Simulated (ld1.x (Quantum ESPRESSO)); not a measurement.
# A TM potential for Re, from input to tests, part 2 of 2

Do these settings give a usable potential? It is generated, then checked for transferability, scattering, ghosts and hardness.

ld1.x (Quantum ESPRESSO) 7.5; LDA (PZ), scalar-relativistic. The steps go on from the part before.

## (3) Transferability test

The input, Re.test.in:

```
 &input
   title='Re', zed=75., rel=1, dft='PZ', iswitch=2,
   config='[Xe] 4f14 5d5 6s0 6p0'
 /
 &test
   file_pseudo='Re.UPF', nconf=10,
   configts(1)='5d5 6s0 6p0',
   configts(2)='5d5 6s2 6p0',
   configts(3)='5d5 6s1 6p0',
   configts(4)='5d4 6s0 6p0',
   configts(5)='5d5 6s1 6p1',
   configts(6)='5d5 6s1.5 6p0',
   configts(7)='5d5.5 6s1.5 6p0',
   configts(8)='5d3 6s0 6p0',
   configts(9)='5d5 6s0 6p0', lsdts(9)=1,
   configts(10)='5d5 6s2 6p0', lsdts(10)=1
 /
```

The run is started by

```console
$ ld1.x < Re.test.in > Re.test.out
```

Re.test.out, the pseudopotential blocks:

```text
     ---------------------- Testing the pseudopotential ----------------------

     Re
     scalar relativistic calculation

     atomic number is 75.00   valence charge is  7.00
     dft =PZ   lsd =0 sic =0 latt =0  beta=0.20 tr2=1.0E-14
     mesh =1275 r(mesh) = 100.23444 xmin = -7.00 dx = 0.01250

     n l     nl             e AE (Ry)        e PS (Ry)    De AE-PS (Ry)
     3 2     5D   1( 5.00)       -1.59690       -1.59689       -0.00001
     1 0     6S   1( 0.00)       -1.50236       -1.50235       -0.00001
     2 1     6P   1( 0.00)       -0.99823       -0.99823       -0.00000

     eps = 4.6E-17  iter =  4

     Etot =  -33363.290564 Ry,  -16681.645282 Ha, -453930.692985 eV
     Etotps =   -50.666190 Ry,     -25.333095 Ha,    -689.348630 eV

     Ekin =      19.237786 Ry,       9.618893 Ha,     261.743416 eV
     Encl =     -26.899408 Ry,     -13.449704 Ha,    -365.985094 eV
     Ehrt =      12.672990 Ry,       6.336495 Ha,     172.424813 eV
     Ecxc =     -36.672993 Ry,     -18.336496 Ha,    -498.961485 eV
     (Ecc =     -30.454736 Ry,     -15.227368 Ha,    -414.357789 eV)
     Epseu=     -19.004565 Ry,      -9.502283 Ha,    -258.570280 eV

     ---------------------- End of pseudopotential test ----------------------

     ---------------------- Testing the pseudopotential ----------------------

     Re
     scalar relativistic calculation

     atomic number is 75.00   valence charge is  7.00
     dft =PZ   lsd =0 sic =0 latt =0  beta=0.20 tr2=1.0E-14
     mesh =1275 r(mesh) = 100.23444 xmin = -7.00 dx = 0.01250

     n l     nl             e AE (Ry)        e PS (Ry)    De AE-PS (Ry)
     3 2     5D   1( 5.00)       -0.40955       -0.40457       -0.00498
     1 0     6S   1( 2.00)       -0.45293       -0.44995       -0.00298
     2 1     6P   1( 0.00)       -0.10568       -0.10721        0.00153

     eps = 8.8E-15  iter = 18

     Etot =  -33365.215906 Ry,  -16682.607953 Ha, -453956.888602 eV
     Etotps =   -52.587625 Ry,     -26.293813 Ha,    -715.491092 eV
     dEtot_ae =      -1.925342 Ry
     dEtot_ps =      -1.921435 Ry,   Delta E=      -0.003907 Ry

     Ekin =      18.632539 Ry,       9.316270 Ha,     253.508614 eV
     Encl =     -35.707728 Ry,     -17.853864 Ha,    -485.828385 eV
     Ehrt =      19.914550 Ry,       9.957275 Ha,     270.951260 eV
     Ecxc =     -37.580058 Ry,     -18.790029 Ha,    -511.302741 eV
     (Ecc =     -30.454736 Ry,     -15.227368 Ha,    -414.357789 eV)
     Epseu=     -17.846929 Ry,      -8.923465 Ha,    -242.819839 eV

     ---------------------- End of pseudopotential test ----------------------

     ---------------------- Testing the pseudopotential ----------------------

     Re
     scalar relativistic calculation

     atomic number is 75.00   valence charge is  7.00
     dft =PZ   lsd =0 sic =0 latt =0  beta=0.20 tr2=1.0E-14
     mesh =1275 r(mesh) = 100.23444 xmin = -7.00 dx = 0.01250

     n l     nl             e AE (Ry)        e PS (Ry)    De AE-PS (Ry)
     3 2     5D   1( 5.00)       -0.97082       -0.96655       -0.00427
     1 0     6S   1( 1.00)       -0.95563       -0.95297       -0.00266
     2 1     6P   1( 0.00)       -0.52681       -0.52707        0.00027

     eps = 1.4E-15  iter = 14

     Etot =  -33364.516480 Ry,  -16682.258240 Ha, -453947.372430 eV
     Etotps =   -51.890961 Ry,     -25.945481 Ha,    -706.012493 eV
     dEtot_ae =      -1.225917 Ry
     dEtot_ps =      -1.224771 Ry,   Delta E=      -0.001145 Ry

     Ekin =      18.999698 Ry,       9.499849 Ha,     258.504065 eV
     Encl =     -31.515367 Ry,     -15.757683 Ha,    -428.788407 eV
     Ehrt =      16.225839 Ry,       8.112920 Ha,     220.763793 eV
     Ecxc =     -37.153970 Ry,     -18.576985 Ha,    -505.505512 eV
     (Ecc =     -30.454736 Ry,     -15.227368 Ha,    -414.357789 eV)
     Epseu=     -18.447163 Ry,      -9.223581 Ha,    -250.986432 eV

     ---------------------- End of pseudopotential test ----------------------

     ---------------------- Testing the pseudopotential ----------------------

     Re
     scalar relativistic calculation

     atomic number is 75.00   valence charge is  7.00
     dft =PZ   lsd =0 sic =0 latt =0  beta=0.20 tr2=1.0E-14
     mesh =1275 r(mesh) = 100.23444 xmin = -7.00 dx = 0.01250

     n l     nl             e AE (Ry)        e PS (Ry)    De AE-PS (Ry)
     3 2     5D   1( 4.00)       -2.45350       -2.48031        0.02681  !
     1 0     6S   1( 0.00)       -2.18819       -2.19669        0.00850  !
     2 1     6P   1( 0.00)       -1.58949       -1.59867        0.00919  !

     eps = 3.9E-17  iter =  7

     Etot =  -33361.273408 Ry,  -16680.636704 Ha, -453903.248176 eV
     Etotps =   -48.636314 Ry,     -24.318157 Ha,    -661.730766 eV
     dEtot_ae =       2.017156 Ry
     dEtot_ps =       2.029876 Ry,   Delta E=      -0.012719 Ry

     Ekin =      16.738142 Ry,       8.369071 Ha,     227.734025 eV
     Encl =     -21.839024 Ry,     -10.919512 Ha,    -297.135057 eV
     Ehrt =       8.568909 Ry,       4.284455 Ha,     116.585950 eV
     Ecxc =     -35.669118 Ry,     -17.834559 Ha,    -485.303074 eV
     (Ecc =     -30.454736 Ry,     -15.227368 Ha,    -414.357789 eV)
     Epseu=     -16.435224 Ry,      -8.217612 Ha,    -223.612609 eV

     ---------------------- End of pseudopotential test ----------------------

     ---------------------- Testing the pseudopotential ----------------------

     Re
     scalar relativistic calculation

     atomic number is 75.00   valence charge is  7.00
     dft =PZ   lsd =0 sic =0 latt =0  beta=0.20 tr2=1.0E-14
     mesh =1275 r(mesh) = 100.23444 xmin = -7.00 dx = 0.01250

     n l     nl             e AE (Ry)        e PS (Ry)    De AE-PS (Ry)
     3 2     5D   1( 5.00)       -0.52217       -0.52073       -0.00144
     1 0     6S   1( 1.00)       -0.53684       -0.53499       -0.00185
     2 1     6P   1( 1.00)       -0.16737       -0.16807        0.00070

     eps = 4.1E-15  iter =  9

     Etot =  -33364.858234 Ry,  -16682.429117 Ha, -453952.022223 eV
     Etotps =   -52.233428 Ry,     -26.116714 Ha,    -710.671990 eV
     dEtot_ae =      -1.567670 Ry
     dEtot_ps =      -1.567238 Ry,   Delta E=      -0.000432 Ry

     Ekin =      18.929971 Ry,       9.464986 Ha,     257.555381 eV
     Encl =     -34.801979 Ry,     -17.400990 Ha,    -473.505053 eV
     Ehrt =      19.138224 Ry,       9.569112 Ha,     260.388800 eV
     Ecxc =     -37.409168 Ry,     -18.704584 Ha,    -508.977663 eV
     (Ecc =     -30.454736 Ry,     -15.227368 Ha,    -414.357789 eV)
     Epseu=     -18.090475 Ry,      -9.045238 Ha,    -246.133456 eV

     ---------------------- End of pseudopotential test ----------------------

     ---------------------- Testing the pseudopotential ----------------------

     Re
     scalar relativistic calculation

     atomic number is 75.00   valence charge is  7.00
     dft =PZ   lsd =0 sic =0 latt =0  beta=0.20 tr2=1.0E-14
     mesh =1275 r(mesh) = 100.23444 xmin = -7.00 dx = 0.01250

     n l     nl             e AE (Ry)        e PS (Ry)    De AE-PS (Ry)
     3 2     5D   1( 5.00)       -0.68083       -0.67577       -0.00506  !
     1 0     6S   1( 1.50)       -0.69736       -0.69427       -0.00309
     2 1     6P   1( 0.00)       -0.30748       -0.30839        0.00091

     eps = 1.2E-15  iter = 10

     Etot =  -33364.929080 Ry,  -16682.464540 Ha, -453952.986131 eV
     Etotps =   -52.302231 Ry,     -26.151115 Ha,    -711.608101 eV
     dEtot_ae =      -1.638516 Ry
     dEtot_ps =      -1.636041 Ry,   Delta E=      -0.002475 Ry

     Ekin =      18.830077 Ry,       9.415039 Ha,     256.196255 eV
     Encl =     -33.675193 Ry,     -16.837596 Ha,    -458.174342 eV
     Ehrt =      18.067994 Ry,       9.033997 Ha,     245.827583 eV
     Ecxc =     -37.376140 Ry,     -18.688070 Ha,    -508.528291 eV
     (Ecc =     -30.454736 Ry,     -15.227368 Ha,    -414.357789 eV)
     Epseu=     -18.148969 Ry,      -9.074485 Ha,    -246.929307 eV

     ---------------------- End of pseudopotential test ----------------------

     ---------------------- Testing the pseudopotential ----------------------

     Re
     scalar relativistic calculation

     atomic number is 75.00   valence charge is  7.00
     dft =PZ   lsd =0 sic =0 latt =0  beta=0.20 tr2=1.0E-14
     mesh =1275 r(mesh) = 100.23444 xmin = -7.00 dx = 0.01250

     n l     nl             e AE (Ry)        e PS (Ry)    De AE-PS (Ry)
     3 2     5D   1( 5.50)       -0.35748       -0.34949       -0.00799  !
     1 0     6S   1( 1.50)       -0.42937       -0.42679       -0.00259
     2 1     6P   1( 0.00)       -0.09587       -0.09865        0.00278

     eps = 3.5E-15  iter = 20

     Etot =  -33365.187108 Ry,  -16682.593554 Ha, -453956.496782 eV
     Etotps =   -52.556792 Ry,     -26.278396 Ha,    -715.071577 eV
     dEtot_ae =      -1.896544 Ry
     dEtot_ps =      -1.890602 Ry,   Delta E=      -0.005942 Ry

     Ekin =      19.505268 Ry,       9.752634 Ha,     265.382696 eV
     Encl =     -35.745583 Ry,     -17.872791 Ha,    -486.343431 eV
     Ehrt =      20.244576 Ry,      10.122288 Ha,     275.441488 eV
     Ecxc =     -37.712411 Ry,     -18.856206 Ha,    -513.103492 eV
     (Ecc =     -30.454736 Ry,     -15.227368 Ha,    -414.357789 eV)
     Epseu=     -18.848642 Ry,      -9.424321 Ha,    -256.448838 eV

     ---------------------- End of pseudopotential test ----------------------

     ---------------------- Testing the pseudopotential ----------------------

     Re
     scalar relativistic calculation

     atomic number is 75.00   valence charge is  7.00
     dft =PZ   lsd =0 sic =0 latt =0  beta=0.20 tr2=1.0E-14
     mesh =1275 r(mesh) = 100.23444 xmin = -7.00 dx = 0.01250

     n l     nl             e AE (Ry)        e PS (Ry)    De AE-PS (Ry)
     3 2     5D   1( 3.00)       -3.39376       -3.45654        0.06279  !
     1 0     6S   1( 0.00)       -2.93301       -2.95267        0.01966  !
     2 1     6P   1( 0.00)       -2.24380       -2.30150        0.05769  !

     eps = 7.3E-18  iter =  7

     Etot =  -33358.356801 Ry,  -16679.178401 Ha, -453863.565726 eV
     Etotps =   -45.674721 Ry,     -22.837360 Ha,    -621.436232 eV
     dEtot_ae =       4.933763 Ry
     dEtot_ps =       4.991469 Ry,   Delta E=      -0.057707 Ry

     Ekin =      13.482452 Ry,       6.741226 Ha,     183.438106 eV
     Encl =     -16.589040 Ry,      -8.294520 Ha,    -225.705383 eV
     Ehrt =       5.036674 Ry,       2.518337 Ha,      68.527445 eV
     Ecxc =     -34.510139 Ry,     -17.255070 Ha,    -469.534364 eV
     (Ecc =     -30.454736 Ry,     -15.227368 Ha,    -414.357789 eV)
     Epseu=     -13.094668 Ry,      -6.547334 Ha,    -178.162037 eV

     ---------------------- End of pseudopotential test ----------------------

     ---------------------- Testing the pseudopotential ----------------------

     Re
     scalar relativistic calculation

     atomic number is 75.00   valence charge is  7.00
     dft =PZ   lsd =1 sic =0 latt =0  beta=0.20 tr2=1.0E-14
     mesh =1275 r(mesh) = 100.23444 xmin = -7.00 dx = 0.01250

     n l     nl             e AE (Ry)        e PS (Ry)    De AE-PS (Ry)
     3 2     5D   1( 5.00)       -1.67525       -1.67528        0.00003
     1 0     6S   1( 0.00)       -1.55876       -1.55818       -0.00058
     2 1     6P   1( 0.00)       -1.03383       -1.03599        0.00217
     3 2     5D   2( 0.00)       -1.44878       -1.44883        0.00004
     1 0     6S   2( 0.00)       -1.37727       -1.37838        0.00110
     2 1     6P   2( 0.00)       -0.90898       -0.90693       -0.00205

     eps = 1.9E-17  iter =  7

     Etot =  -33363.560136 Ry,  -16681.780068 Ha, -453934.360707 eV
     Etotps =   -50.936545 Ry,     -25.468272 Ha,    -693.026999 eV
     dEtot_ae =      -0.269573 Ry
     dEtot_ps =      -0.270355 Ry,   Delta E=       0.000783 Ry

     Ekin =      19.372139 Ry,       9.686070 Ha,     263.571382 eV
     Encl =     -26.916406 Ry,     -13.458203 Ha,    -366.216355 eV
     Ehrt =      12.751727 Ry,       6.375863 Ha,     173.496078 eV
     Ecxc =     -36.979543 Ry,     -18.489771 Ha,    -503.132307 eV
     (Ecc =     -30.454736 Ry,     -15.227368 Ha,    -414.357789 eV)
     Epseu=     -19.164463 Ry,      -9.582231 Ha,    -260.745797 eV

     ---------------------- End of pseudopotential test ----------------------

     ---------------------- Testing the pseudopotential ----------------------

     Re
     scalar relativistic calculation

     atomic number is 75.00   valence charge is  7.00
     dft =PZ   lsd =1 sic =0 latt =0  beta=0.20 tr2=1.0E-14
     mesh =1275 r(mesh) = 100.23444 xmin = -7.00 dx = 0.01250

     n l     nl             e AE (Ry)        e PS (Ry)    De AE-PS (Ry)
     3 2     5D   1( 5.00)       -0.47424       -0.46826       -0.00599  !
     1 0     6S   1( 1.00)       -0.49344       -0.48993       -0.00351
     2 1     6P   1( 0.00)       -0.12278       -0.12525        0.00247
     3 2     5D   2( 0.00)       -0.28848       -0.28254       -0.00594  !
     1 0     6S   2( 1.00)       -0.38399       -0.38109       -0.00290
     2 1     6P   2( 0.00)       -0.08106       -0.08197        0.00091

     eps = 6.6E-15  iter = 16

     Etot =  -33365.444613 Ry,  -16682.722307 Ha, -453960.000321 eV
     Etotps =   -52.816752 Ry,     -26.408376 Ha,    -718.608514 eV
     dEtot_ae =      -2.154049 Ry
     dEtot_ps =      -2.150562 Ry,   Delta E=      -0.003488 Ry

     Ekin =      18.858584 Ry,       9.429292 Ha,     256.584110 eV
     Encl =     -35.716845 Ry,     -17.858422 Ha,    -485.952431 eV
     Ehrt =      20.020173 Ry,      10.010086 Ha,     272.388326 eV
     Ecxc =     -37.859742 Ry,     -18.929871 Ha,    -515.108028 eV
     (Ecc =     -30.454736 Ry,     -15.227368 Ha,    -414.357789 eV)
     Epseu=     -18.118922 Ry,      -9.059461 Ha,    -246.520491 eV

     ---------------------- End of pseudopotential test ----------------------
```

Excitation and ionisation energies from 5d5 6s0 6p0, with the error of the potential. Spin-polarised rows fill open shells by Hund's rule and count from the unpolarised reference.

| valence configuration | charge | ΔE all-electron (eV) | error AE − PS (meV) |
| --- | --- | --- | --- |
| 5d5 6s2 6p0 | 0 | -26.196 | -53 |
| 5d5 6s1 6p0 | +1 | -16.679 | -16 |
| 5d4 6s0 6p0 | +3 | 27.445 | -173 |
| 5d5 6s1 6p1 | 0 | -21.329 | -5.9 |
| 5d5 6s1.5 6p0 | +0.5 | -22.293 | -34 |
| 5d5.5 6s1.5 6p0 | 0 | -25.804 | -81 |
| 5d3 6s0 6p0 | +4 | 67.127 | -785 |
| 5d5 6s0 6p0 (spin-polarised) | +2 | -3.668 | +11 |
| 5d5 6s2 6p0 (spin-polarised) | 0 | -29.307 | -47 |

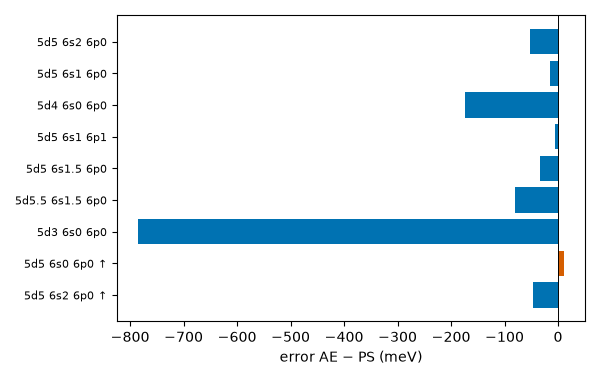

Error of the potential in each test configuration; ↑ marks spin-polarised tests.

## (4) Logarithmic derivatives

Taken from the files of the generation run. The phase is arctan(r·u′/u) with u = r·R, unwrapped, with energies in Ry. A pole is an energy at which the radial function vanishes at the test radius. The pseudo phase is shifted by a multiple of π to meet the all-electron one at the reference energy. Levels narrower than the energy grid can be missing from the poles. The last column is the largest difference on the grid between −1 and +1 Ry.

| channel | radius (bohr) | reference (Ry) | poles AE | poles PS | window around the reference with phases within 0.05 rad (Ry) | largest difference near zero (rad) |
| --- | --- | --- | --- | --- | --- | --- |
| s | 2.56 | -1.50 | 1.07 | 1.61, 4.29 | below 2.0 | 0.031 |
| p | 2.56 | -1.00 | 2.87 | 0.79 | -3.9 to -0.6 | 0.274 |
| d | 2.56 | -1.60 | -1.03 | -0.98 | below -0.1 | 0.147 |

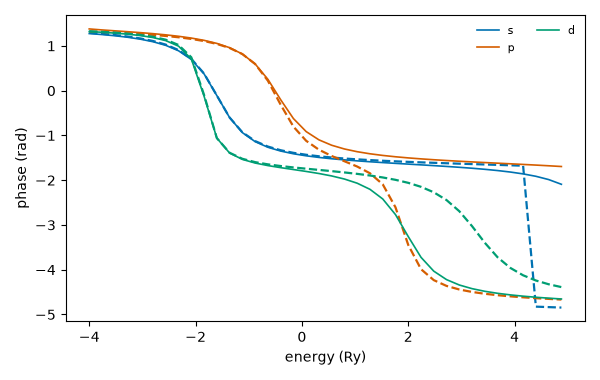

Phases by channel: all-electron solid, pseudo dashed.

## (5) Plane-wave convergence, by spherical Bessel functions

A separate test, outside the generator: the pseudo-atom's Hamiltonian at the reference potential is diagonalised in spherical Bessel functions j_l(qr) that vanish at 20 bohr, with q² up to the cutoff.

All-electron valence levels (Ry): 6s -1.5024, 5d -1.5969, 6p -0.9982. The lowest levels of each channel (Ry) by cutoff; the last column sums, over occupied levels, occupation times the distance from the level at 400 Ry. A positive value at high cutoff is not a bound level.

| cutoff (Ry) | s #1 | s #2 | d #1 | p #1 | f #1 | Σ f·Δε (mRy) |
| --- | --- | --- | --- | --- | --- | --- |
| 8 | -5.9895 | -1.3532 | -0.9876 | -0.9683 | -0.2959 | 3046.5 |
| 15 | -6.3548 | -1.4124 | -1.4057 | -0.9896 | -0.2964 | 956.1 |
| 25 | -7.0971 | -1.4848 | -1.5824 | -0.9978 | -0.2964 | 72.6 |
| 35 | -7.2297 | -1.4943 | -1.5962 | -0.9980 | -0.2965 | 3.6 |
| 40 | -7.2304 | -1.4945 | -1.5964 | -0.9980 | -0.2965 | 2.8 |
| 55 | -7.2769 | -1.4970 | -1.5967 | -0.9981 | -0.2965 | 1.1 |
| 60 | -7.3185 | -1.4984 | -1.5968 | -0.9981 | -0.2965 | 0.6 |
| 80 | -7.3929 | -1.5012 | -1.5969 | -0.9982 | -0.2965 | 0.1 |
| 400 | -7.4138 | -1.5024 | -1.5969 | -0.9982 | -0.2965 | 0.0 |

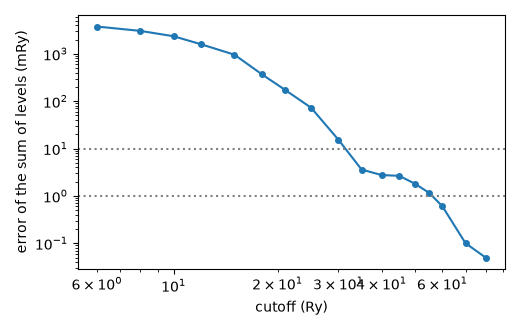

Occupation-weighted error of the valence levels against the cutoff; the dotted lines mark 10 and 1 mRy.

The sum stays within 10 mRy from 35 Ry and within 1 mRy from 60 Ry. The sum leaves out empty levels, which can need more. Ghost test: ghost state, bound below the all-electron valence or empty levels of the same l: s at -100.9 eV.

## (6) Outcome

What follows sums up all 2 parts.

| quantity | value |
| --- | --- |
| cutoffs for 10 and 1 mRy, occupied levels | 35 Ry and 60 Ry |
| bound ghosts | s at -100.87 eV |
| largest test error (AE − PS), unpolarised tests | -785 meV, for 5d3 6s0 6p0 |
| largest phase difference near zero energy, channels read | 0.274 rad |

It has a bound ghost (s), a state that the atom doesn't have, and that rules the file out. Close by lies the frozen 5s level (-102.2 eV). The worst unpolarised test, 5d3 6s0 6p0, is off by 785 meV on 67.1 eV; by total energies transferability rates as poor. That test lies far up in energy; among those under 40 eV, nearer to bonding, the largest error is 173 meV. It counts as soft on the atom at that tolerance, with 35 Ry needed at the looser tolerance. Near zero energy the largest phase difference among the channels read is 0.27 rad, in the p channel. In the p channel the atom's pole at 2.87 Ry sits lower, at 0.79 Ry, in the pseudo curve.

Run time: the calculation behind this needed 3.2 s on one thread (processor not recorded).
